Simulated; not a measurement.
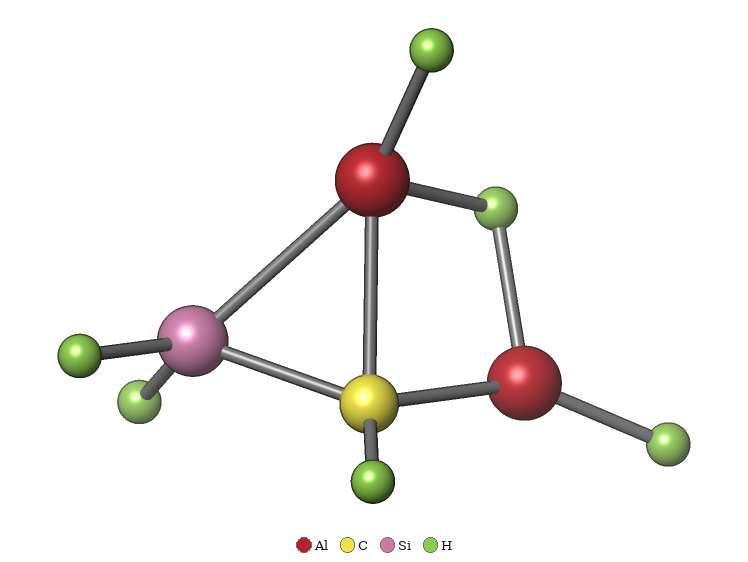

Every bond is drawn as one stick, whatever its order.

The geometry was computed by an optimisation with PBE0-D4/def2-TZVP.

What is the molecular formula?

CH₆Al₂Si, 10 atoms: 1 carbon, 6 hydrogen, 2 aluminium and 1 silicon.

What is the point group of this geometry?

C1.

How many bonds of each kind are drawn?

4 Al–H, 2 C–Al, 2 Si–H, 1 Al–Si, 1 C–H, 1 C–Si. Sticks follow a distance rule.

How many atoms are distinct by symmetry?

10: 1 Al, 1 C, 1 Al, 1 Si, 1 H, 1 H, 1 H, 1 H, 1 H, 1 H.

The parts below concern this one geometry. Atoms keep their numbers from picture to picture.

**Electronic properties**

Level of theory: RKS PBE-D4/def2-TZVPP.

Computed properties:

- dipole moment: 1.92 D
- HOMO energy (Kohn–Sham orbital): −5.14 eV
- LUMO energy (Kohn–Sham orbital): −2.43 eV
- HOMO–LUMO gap: 2.71 eV
- dispersion correction: −24.4 kJ/mol

**Vibrations**

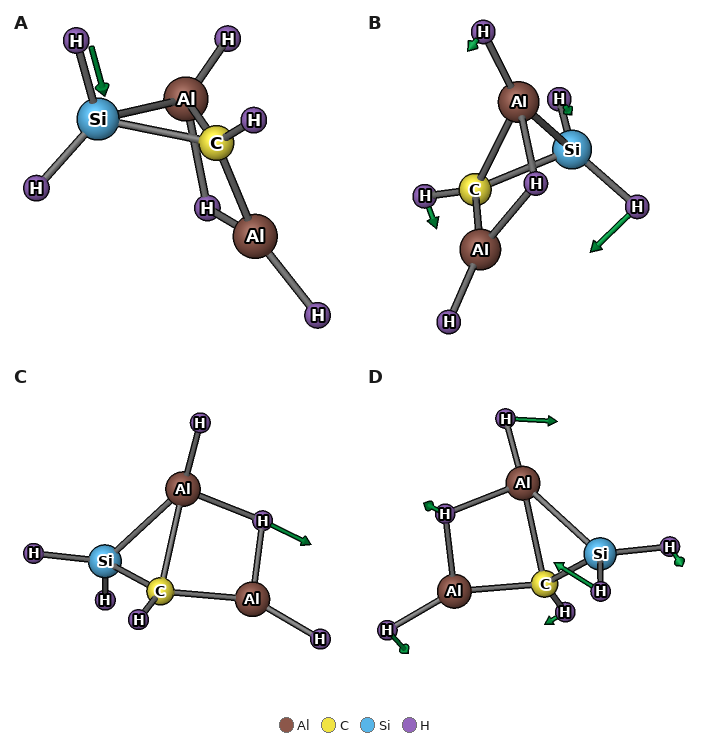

4 normal modes of one molecule or complex, as arrows. Harmonic vibrations computed with RKS PBE0-D4/def2-TZVP at a stationary point of the same level.

Match the panels to the wavenumbers 498 cm⁻¹, 672 cm⁻¹, 1249 cm⁻¹, 2208 cm⁻¹.

A: 2208 cm⁻¹, Si–H stretching
B: 672 cm⁻¹, angle bending
C: 1249 cm⁻¹
D: 498 cm⁻¹, angle bending

**Charges**

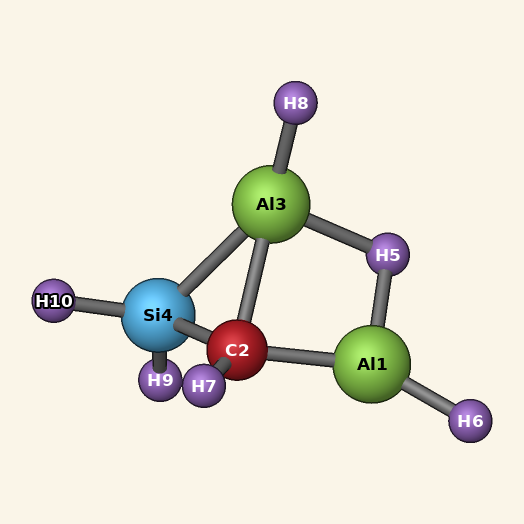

The questions are on Mulliken charges. Properties computed with RKS r2SCAN-D4/def2-TZVPP.

List the Mulliken charges.

```json
{"atom": "Al1", "value (e)": "0.45"}
{"atom": "C2", "value (e)": "−0.39"}
{"atom": "Al3", "value (e)": "0.29"}
{"atom": "Si4", "value (e)": "0.11"}
{"atom": "H5", "value (e)": "−0.14"}
{"atom": "H6", "value (e)": "−0.10"}
{"atom": "H7", "value (e)": "0.08"}
{"atom": "H8", "value (e)": "−0.14"}
{"atom": "H9", "value (e)": "−0.09"}
{"atom": "H10", "value (e)": "−0.08"}
```

Mulliken values depend strongly on the basis set and can even reverse the polarity of a bond.

Wall time of the runs with 10 atoms in the input: PBE-D4/def2-TZVPP single point, 4.6 s; r2SCAN-D4/def2-TZVPP single point, 9 s; PBE0-D4/def2-TZVP relaxation, 47 s; PBE0-D4/def2-TZVP vibrational analysis, 3.6 min. They ran on 2 threads of Arm Neoverse V1. Launch command: `dft run in.yaml --threads 2 --pin off --events-out ev --progress --plain --max-ram 4352MiB`. The times give a sense of scale, and aren't a controlled comparison. The hosts were shared, so the times are rough. The program was a development build.
